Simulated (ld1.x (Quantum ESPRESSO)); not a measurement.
# Nickel: generating and testing an RRKJ potential

Task: generate the file, and judge it by its errors in other configurations, its logarithmic derivatives, its ghosts and its cutoff.

Program: ld1.x (Quantum ESPRESSO) 7.5. Reference atom: PBEsol, scalar-relativistic, spherical and spin-unpolarised. All values are calculated.

### 1 The atom and the settings

Typed settings, in words:

* element: nickel (Ni, Z = 28)
* type: norm-conserving RRKJ (Kleinman–Bylander form)
* frozen core: [Ne] 3s2
* valence charge: 16
* reference configuration: 3p6 3d8 4s1 4p0 (charge +1)
* partial waves: 4s (bound): rc 1.90 bohr; 3d (bound): rc 1.10 bohr; 3p (bound): rc 1.25 bohr
* local potential: the p channel
* core correction: a·sin(br)/r model core inside 0.85 bohr

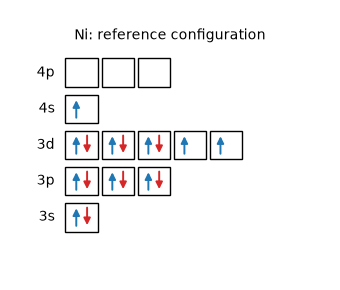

The outer shells as boxes. The arrows follow Hund's rule for the drawing; the calculation itself is spin-unpolarised.

### 2 Generating the potential

Ni.in reads:

```
 &input
   title='Ni', zed=28., rel=1, dft='PBESOL', iswitch=3,
   config='[Ar] 3d8 4s1 4p0',
   nld=3, rlderiv=2.05, eminld=-8.0, emaxld=5.0, deld=0.04
 /
 &inputp
   pseudotype=2, tm=.false., rho0=0.005, lloc=1,
   nlcc=.true., rcore=0.85,
   file_pseudopw='Ni.UPF', file_wfcaegen='ae.wfc', file_wfcncgen='nc.wfc', file_beta='beta', file_chi='chi'
 /
3
4S  1  0   1.00   0.00  1.90  1.90  0.0
3D  3  2   8.00   0.00  1.10  1.10  0.0
3P  2  1   6.00   0.00  1.25  1.25  0.0
 &test
   configts(1)='3p6 3d8 4s1 4p0'
 /
```

The run is started by

```bash
$ ld1.x < Ni.in > Ni.out
```

The output, Ni.out (without the banner and most projector matrices):

```text
     Program LD1 v.7.5
     --------------------------- All-electron run ----------------------------

     Ni
     scalar relativistic calculation

     atomic number is 28.00
     dft =PBESOL   lsd =0 sic =0 latt =0  beta=0.20 tr2=1.0E-14
     Exchange-correlation= PBESOL
                           (   1   4  10   8   0   0   0)
     mesh =1195 r(mesh) =  98.77016 a.u. xmin = -7.00 dx = 0.01250
     1 Ry =  13.60569312 eV, c = 137.03599908

     n l     nl                  e(Ry)          e(Ha)          e(eV)
     1 0     1S 1( 2.00)      -603.6815      -301.8407     -8213.5046
     2 0     2S 1( 2.00)       -72.7505       -36.3753      -989.8216
     2 1     2P 1( 6.00)       -62.7051       -31.3526      -853.1466
     3 0     3S 1( 2.00)        -8.8118        -4.4059      -119.8907
     3 1     3P 1( 6.00)        -5.9080        -2.9540       -80.3821
     3 2     3D 1( 8.00)        -1.3196        -0.6598       -17.9543
     4 0     4S 1( 1.00)        -0.9684        -0.4842       -13.1764
     4 1     4P 1( 0.00)        -0.5531        -0.2766        -7.5258

     final scf error:  1.6E-15 reached in  31 iterations

     Etot =   -3037.787020 Ry,   -1518.893510 Ha,  -41331.197968 eV

     Ekin =    3079.676723 Ry,    1539.838361 Ha,   41901.136410 eV
     Encl =   -7276.434968 Ry,   -3638.217484 Ha,  -99000.941208 eV
     Eh   =    1282.378366 Ry,     641.189183 Ha,   17447.646522 eV
     Exc  =    -123.407141 Ry,     -61.703571 Ha,   -1679.039692 eV

     normalization and overlap integrals

     s(1S/1S) =  1.000000  <r> =   0.0541  <r2> =    0.0039  r(max) =   0.0353
     s(2S/2S) =  1.000000  <r> =   0.2451  <r2> =    0.0709  r(max) =   0.2055
     s(2P/2P) =  1.000000  <r> =   0.2154  <r2> =    0.0570  r(max) =   0.1641
     s(3S/3S) =  1.000000  <r> =   0.7410  <r2> =    0.6346  r(max) =   0.6410
     s(3P/3P) =  1.000000  <r> =   0.7794  <r2> =    0.7177  r(max) =   0.6491
     s(3D/3D) =  1.000000  <r> =   0.9910  <r2> =    1.3072  r(max) =   0.6331
     s(4S/4S) =  1.000000  <r> =   2.5316  <r2> =    7.3600  r(max) =   2.1282
     s(4P/4P) =  1.000000  <r> =   3.2642  <r2> =   12.3643  r(max) =   2.6652

     ------------------------ End of All-electron run ------------------------

     --------------------- Generating NC pseudopotential ---------------------

      Generating local pot.: lloc=1, matching radius rcloc =   1.2500

      Computing core charge for nlcc:

       r > 0.85 : true rho core
       r < 0.85 : rho core = a sin(br)/r    a=   4.67  b=   2.94

      Integrated core pseudo-charge :   2.02

      Wfc   4S  rcut= 1.902  Estimated cut-off energy=       11.82 Ry
      Using 4 Bessel functions for this wfc, rho(0) = 0.005
      This function has    0 nodes for 0 < r <    1.902

      Wfc   3D  rcut= 1.097  Estimated cut-off energy=      193.72 Ry
      This function has    0 nodes for 0 < r <    1.097

     ------------------- End of pseudopotential generation -------------------

     [... the all-electron block is printed once more ...]


     Computing logarithmic derivative in   2.06280
     Computing logarithmic derivative in   2.06280
     Computing the partial wave expansion
     R is outside the sphere for l=    0 j= 0.00
       no projector for channel:   1
     R is outside the sphere for l=    2 j= 0.00

     ---------------------- Testing the pseudopotential ----------------------

     Ni
     scalar relativistic calculation

     atomic number is 28.00   valence charge is 16.00
     dft =PBESOL   lsd =0 sic =0 latt =0  beta=0.20 tr2=1.0E-14
     mesh =1195 r(mesh) =  98.77016 xmin = -7.00 dx = 0.01250

     n l     nl             e AE (Ry)        e PS (Ry)    De AE-PS (Ry)
     2 1     3P   1( 6.00)       -5.90798       -5.90798        0.00001
     3 2     3D   1( 8.00)       -1.31961       -1.31962        0.00001
     1 0     4S   1( 1.00)       -0.96845       -0.96845        0.00000
     3 1     4P   1( 0.00)       -0.55314       -0.55505        0.00191

     eps = 4.3E-15  iter = 13

     Etot =   -3037.787020 Ry,   -1518.893510 Ha,  -41331.197968 eV
     Etotps =  -254.764238 Ry,    -127.382119 Ha,   -3466.244047 eV

     Ekin =     175.662974 Ry,      87.831487 Ha,    2390.016523 eV
     Encl =    -579.387953 Ry,    -289.693977 Ha,   -7882.974693 eV
     Ehrt =     211.983239 Ry,     105.991620 Ha,    2884.178903 eV
     Ecxc =     -32.088009 Ry,     -16.044005 Ha,    -436.579605 eV
     (Ecc =      -2.479653 Ry,      -1.239826 Ha,     -33.737396 eV)
     Epseu=     -30.934490 Ry,     -15.467245 Ha,    -420.885175 eV

     ---------------------- End of pseudopotential test ----------------------
```

Wall time 4.6 s (1 thread, shared host). This counts the later configuration tests of the new file too.

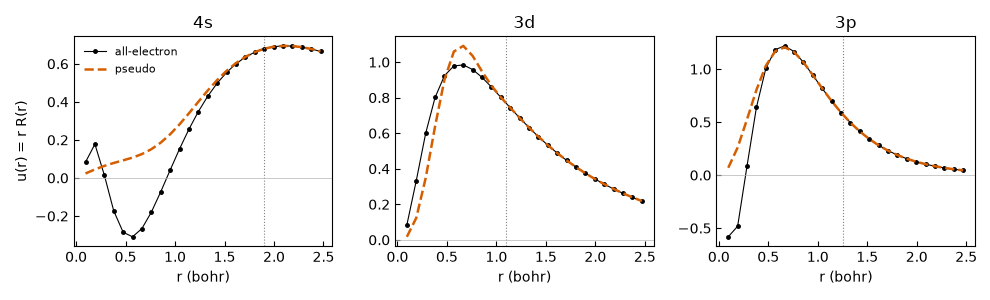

Bound waves of the atom and their pseudo partners (4s, 3d, 3p), with the matching radii dotted. The curves join 26 sampled radii, too few to resolve the innermost nodes.

### 3 Transferability test

Ni.test.in reads:

```
 &input
   title='Ni', zed=28., rel=1, dft='PBESOL', iswitch=2,
   config='[Ar] 3d8 4s1 4p0'
 /
 &test
   file_pseudo='Ni.UPF', nconf=8,
   configts(1)='3p6 3d8 4s1 4p0',
   configts(2)='3p6 3d8 4s2 4p0',
   configts(3)='3p6 3d8 4s0 4p0',
   configts(4)='3p6 3d7 4s0 4p0',
   configts(5)='3p5 3d8 4s2 4p0',
   configts(6)='3p6 3d8.5 4s1.5 4p0',
   configts(7)='3p6 3d8 4s0 4p1',
   configts(8)='3p6 3d9 4s1 4p0'
 /
```

The run is started by

```bash
$ ld1.x < Ni.test.in > Ni.test.out
```

Ni.test.out, the pseudopotential blocks:

```text
     ---------------------- Testing the pseudopotential ----------------------

     Ni
     scalar relativistic calculation

     atomic number is 28.00   valence charge is 16.00
     dft =PBESOL   lsd =0 sic =0 latt =0  beta=0.20 tr2=1.0E-14
     mesh =1195 r(mesh) =  98.77016 xmin = -7.00 dx = 0.01250

     n l     nl             e AE (Ry)        e PS (Ry)    De AE-PS (Ry)
     2 1     3P   1( 6.00)       -5.90798       -5.90798        0.00001
     3 2     3D   1( 8.00)       -1.31961       -1.31962        0.00001
     1 0     4S   1( 1.00)       -0.96845       -0.96845        0.00000
     3 1     4P   1( 0.00)       -0.55314       -0.55505        0.00191

     eps = 9.7E-15  iter = 16

     Etot =   -3037.787020 Ry,   -1518.893510 Ha,  -41331.197968 eV
     Etotps =  -254.764238 Ry,    -127.382119 Ha,   -3466.244048 eV

     Ekin =     175.662976 Ry,      87.831488 Ha,    2390.016538 eV
     Encl =    -579.387955 Ry,    -289.693977 Ha,   -7882.974711 eV
     Ehrt =     211.983240 Ry,     105.991620 Ha,    2884.178912 eV
     Ecxc =     -32.088009 Ry,     -16.044005 Ha,    -436.579606 eV
     (Ecc =      -2.479653 Ry,      -1.239826 Ha,     -33.737396 eV)
     Epseu=     -30.934490 Ry,     -15.467245 Ha,    -420.885180 eV

     ---------------------- End of pseudopotential test ----------------------

     ---------------------- Testing the pseudopotential ----------------------

     Ni
     [...]
     n l     nl             e AE (Ry)        e PS (Ry)    De AE-PS (Ry)
     2 1     3P   1( 6.00)       -5.23711       -5.24250        0.00540  !
     3 2     3D   1( 8.00)       -0.65417       -0.65732        0.00314
     1 0     4S   1( 2.00)       -0.41616       -0.41564       -0.00052
     3 1     4P   1( 0.00)       -0.08762       -0.08874        0.00111

     eps = 1.5E-15  iter = 17

     Etot =   -3038.473244 Ry,   -1519.236622 Ha,  -41340.534517 eV
     Etotps =  -255.450163 Ry,    -127.725082 Ha,   -3475.576528 eV
     dEtot_ae =      -0.686224 Ry
     dEtot_ps =      -0.685925 Ry,   Delta E=      -0.000299 Ry

     [...]
     ---------------------- End of pseudopotential test ----------------------

     ---------------------- Testing the pseudopotential ----------------------

     Ni
     [...]
     n l     nl             e AE (Ry)        e PS (Ry)    De AE-PS (Ry)
     2 1     3P   1( 6.00)       -6.68239       -6.67471       -0.00768  !
     3 2     3D   1( 8.00)       -2.08291       -2.07870       -0.00421
     1 0     4S   1( 0.00)       -1.57641       -1.57890        0.00249
     3 1     4P   1( 0.00)       -1.08772       -1.09136        0.00363

     eps = 4.4E-16  iter = 17

     Etot =   -3036.518386 Ry,   -1518.259193 Ha,  -41313.937317 eV
     Etotps =  -253.494459 Ry,    -126.747230 Ha,   -3448.967821 eV
     dEtot_ae =       1.268634 Ry
     dEtot_ps =       1.269779 Ry,   Delta E=      -0.001145 Ry

     [...]
     ---------------------- End of pseudopotential test ----------------------

     ---------------------- Testing the pseudopotential ----------------------

     Ni
     [...]
     n l     nl             e AE (Ry)        e PS (Ry)    De AE-PS (Ry)
     2 1     3P   1( 6.00)       -8.12347       -8.12274       -0.00073
     3 2     3D   1( 7.00)       -3.45662       -3.45345       -0.00317
     1 0     4S   1( 0.00)       -2.43992       -2.43589       -0.00403
     3 1     4P   1( 0.00)       -1.84973       -1.85676        0.00703  !

     eps = 7.4E-16  iter = 15

     Etot =   -3033.766837 Ry,   -1516.883419 Ha,  -41276.500594 eV
     Etotps =  -250.746598 Ry,    -125.373299 Ha,   -3411.581267 eV
     dEtot_ae =       4.020183 Ry
     dEtot_ps =       4.017640 Ry,   Delta E=       0.002543 Ry

     [...]
     ---------------------- End of pseudopotential test ----------------------

     ---------------------- Testing the pseudopotential ----------------------

     Ni
     [...]
     n l     nl             e AE (Ry)        e PS (Ry)    De AE-PS (Ry)
     2 1     3P   1( 5.00)       -6.48317       -6.50900        0.02582  !
     3 2     3D   1( 8.00)       -1.82450       -1.84555        0.02105  !
     1 0     4S   1( 2.00)       -1.11166       -1.10419       -0.00747  !
     3 1     4P   1( 0.00)       -0.64662       -0.65177        0.00516  !

     eps = 8.1E-15  iter = 29

     Etot =   -3032.637809 Ry,   -1516.318905 Ha,  -41261.139389 eV
     Etotps =  -249.598109 Ry,    -124.799055 Ha,   -3395.955281 eV
     dEtot_ae =       5.149211 Ry
     dEtot_ps =       5.166129 Ry,   Delta E=      -0.016918 Ry

     [...]
     ---------------------- End of pseudopotential test ----------------------

     ---------------------- Testing the pseudopotential ----------------------

     Ni
     [...]
     n l     nl             e AE (Ry)        e PS (Ry)    De AE-PS (Ry)
     2 1     3P   1( 6.00)       -5.04274       -5.04152       -0.00122
     3 2     3D   1( 8.50)       -0.48586       -0.48530       -0.00056
     1 0     4S   1( 1.50)       -0.37127       -0.37199        0.00072
     3 1     4P   1( 0.00)       -0.06830       -0.06879        0.00049

     eps = 6.8E-15  iter = 17

     Etot =   -3038.560536 Ry,   -1519.280268 Ha,  -41341.722182 eV
     Etotps =  -255.537922 Ry,    -127.768961 Ha,   -3476.770548 eV
     dEtot_ae =      -0.773515 Ry
     dEtot_ps =      -0.773683 Ry,   Delta E=       0.000168 Ry

     [...]
     ---------------------- End of pseudopotential test ----------------------

     ---------------------- Testing the pseudopotential ----------------------

     Ni
     [...]
     n l     nl             e AE (Ry)        e PS (Ry)    De AE-PS (Ry)
     2 1     3P   1( 6.00)       -6.02985       -6.02101       -0.00883  !
     3 2     3D   1( 8.00)       -1.43640       -1.43048       -0.00592  !
     1 0     4S   1( 0.00)       -1.04082       -1.04139        0.00057
     3 1     4P   1( 1.00)       -0.61650       -0.61806        0.00156

     eps = 5.1E-15  iter = 24

     Etot =   -3037.367138 Ry,   -1518.683569 Ha,  -41325.485179 eV
     Etotps =  -254.345798 Ry,    -127.172899 Ha,   -3460.550881 eV
     dEtot_ae =       0.419882 Ry
     dEtot_ps =       0.418440 Ry,   Delta E=       0.001442 Ry

     [...]
     ---------------------- End of pseudopotential test ----------------------

     ---------------------- Testing the pseudopotential ----------------------

     Ni
     [...]
     n l     nl             e AE (Ry)        e PS (Ry)    De AE-PS (Ry)
     2 1     3P   1( 6.00)       -4.87533       -4.87064       -0.00468
     3 2     3D   1( 9.00)       -0.34286       -0.34097       -0.00189
     1 0     4S   1( 1.00)       -0.33024       -0.33235        0.00211
     3 1     4P   1( 0.00)       -0.05116       -0.05151        0.00035

     eps = 4.0E-15  iter = 19

     Etot =   -3038.591457 Ry,   -1519.295729 Ha,  -41342.142892 eV
     Etotps =  -255.567418 Ry,    -127.783709 Ha,   -3477.171856 eV
     dEtot_ae =      -0.804437 Ry
     dEtot_ps =      -0.803179 Ry,   Delta E=      -0.001258 Ry

     [...]
     ---------------------- End of pseudopotential test ----------------------
```

Excitation and ionisation energies from 3p6 3d8 4s1 4p0, with the error of the potential. The frozen-core shift comes from a second all-electron run, not shown, with the core orbitals held at their reference shape; it is that run's ΔE less the relaxed one.

| valence configuration | charge | ΔE all-electron (eV) | error AE − PS (meV) | frozen-core shift (meV) |
| --- | --- | --- | --- | --- |
| 3p6 3d8 4s2 4p0 | 0 | -9.337 | -4.1 | -0.8 |
| 3p6 3d8 4s0 4p0 | +2 | 17.261 | -16 | +2.3 |
| 3p6 3d7 4s0 4p0 | +3 | 54.697 | +35 | +25 |
| 3p5 3d8 4s2 4p0 | +1 | 70.059 | -230 | +57 |
| 3p6 3d8.5 4s1.5 4p0 | 0 | -10.524 | +2.3 | +2.3 |
| 3p6 3d8 4s0 4p1 | +1 | 5.713 | +20 | +0.6 |
| 3p6 3d9 4s1 4p0 | 0 | -10.945 | -17 | +8.9 |

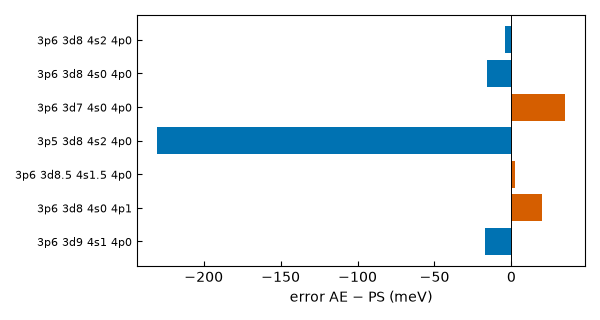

Error of the potential in each test configuration.

### 4 Scattering by logarithmic derivatives

Taken from the files of the generation run. The phase is arctan(r·u′/u) with u = r·R, unwrapped, with energies in Ry. A pole is an energy at which the radial function vanishes at the test radius. The pseudo phase is shifted by a multiple of π to meet the all-electron one at the reference energy. Levels narrower than the energy grid can be missing from the poles. The last column is the largest difference on the grid between −1 and +1 Ry.

```tsv
channel	radius (bohr)	reference (Ry)	poles AE	poles PS	window around the reference with phases within 0.05 rad (Ry)	largest difference near zero (rad)
s	2.06	-0.97	2.89	2.59	below 4.1	0.010
p	2.06	-5.91	-5.85, 4.25	-5.85, 4.16	the whole range	0.025
d	2.06	-1.32	-1.05	-1.05	below 2.0	0.007
```

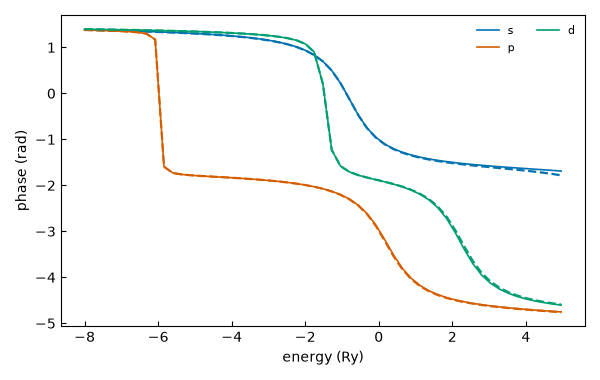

Phases by channel: all-electron solid, pseudo dashed.

### 5 Plane-wave convergence, by spherical Bessel functions

A separate test, outside the generator: the pseudo-atom's Hamiltonian at the reference potential is diagonalised in spherical Bessel functions j_l(qr) that vanish at 20 bohr, with q² up to the cutoff.

All-electron valence levels (Ry): 4s -0.9685, 3d -1.3196, 3p -5.9080, 4p -0.5531. The lowest levels of each channel (Ry) by cutoff; the last column sums, over occupied levels, occupation times the distance from the level at 400 Ry. A positive value at high cutoff is not a bound level.

| cutoff (Ry) | s #1 | s #2 | d #1 | p #1 | p #2 | f #1 | Σ f·Δε (mRy) |
| --- | --- | --- | --- | --- | --- | --- | --- |
| 8 | -0.9594 | -0.2499 | -0.2154 | -2.1156 | -0.3282 | -0.0509 | 31597.7 |
| 18 | -4.8236 | -0.9554 | -0.2415 | -4.0260 | -0.4435 | -0.0509 | 19930.6 |
| 30 | -7.3964 | -0.9661 | -0.2770 | -5.2502 | -0.5108 | -0.0509 | 12290.8 |
| 50 | -8.4447 | -0.9685 | -0.4716 | -5.8231 | -0.5474 | -0.0509 | 7293.9 |
| 70 | -8.5063 | -0.9685 | -0.8467 | -5.9012 | -0.5541 | -0.0509 | 3824.9 |
| 110 | -8.5084 | -0.9685 | -1.2826 | -5.9074 | -0.5550 | -0.0509 | 300.6 |
| 140 | -8.5096 | -0.9685 | -1.3186 | -5.9078 | -0.5550 | -0.0509 | 9.6 |
| 160 | -8.5099 | -0.9685 | -1.3193 | -5.9079 | -0.5550 | -0.0509 | 3.5 |
| 200 | -8.5100 | -0.9685 | -1.3196 | -5.9080 | -0.5551 | -0.0509 | 0.9 |
| 260 | -8.5100 | -0.9685 | -1.3196 | -5.9080 | -0.5551 | -0.0509 | 0.2 |
| 400 | -8.5100 | -0.9685 | -1.3197 | -5.9080 | -0.5551 | -0.0509 | 0.0 |

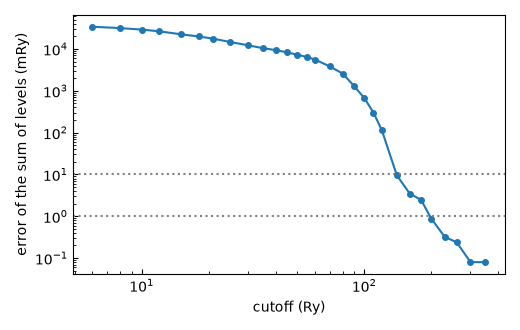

Occupation-weighted error of the valence levels against the cutoff; the dotted lines mark 10 and 1 mRy.

The sum stays within 10 mRy from 140 Ry and within 1 mRy from 200 Ry. The sum leaves out empty levels, which can need more. Ghost test: ghost state, bound below the all-electron valence or empty levels of the same l: s at -115.8 eV.

### 6 Summary of results

```
                                                quantity                          value
               cutoffs for 10 and 1 mRy, occupied levels              140 Ry and 200 Ry
                                            bound ghosts                s at -115.78 eV
                            largest test error (AE − PS)  -230 meV, for 3p5 3d8 4s2 4p0
largest phase difference near zero energy, channels read                      0.025 rad
```

**Reading.** It has a bound ghost (s), a state that the atom doesn't have, and that rules the file out. Close by lies the frozen 3s level (-119.9 eV). The worst unpolarised test, 3p5 3d8 4s2 4p0, is off by 230 meV on 70.1 eV; by total energies transferability rates as poor. That test lies far up in energy; among those under 40 eV, nearer to bonding, the largest error is 20 meV. Freezing the core alone would shift it much less, so the error comes from the pseudisation. The potential is very hard: the looser tolerance needs 140 Ry. The slowest occupied level is 3d: taken alone it needs 160 Ry to come within 1 mRy, against 90 Ry for 3p. Near zero energy the phases of the channels with partial waves agree within 0.025 rad.
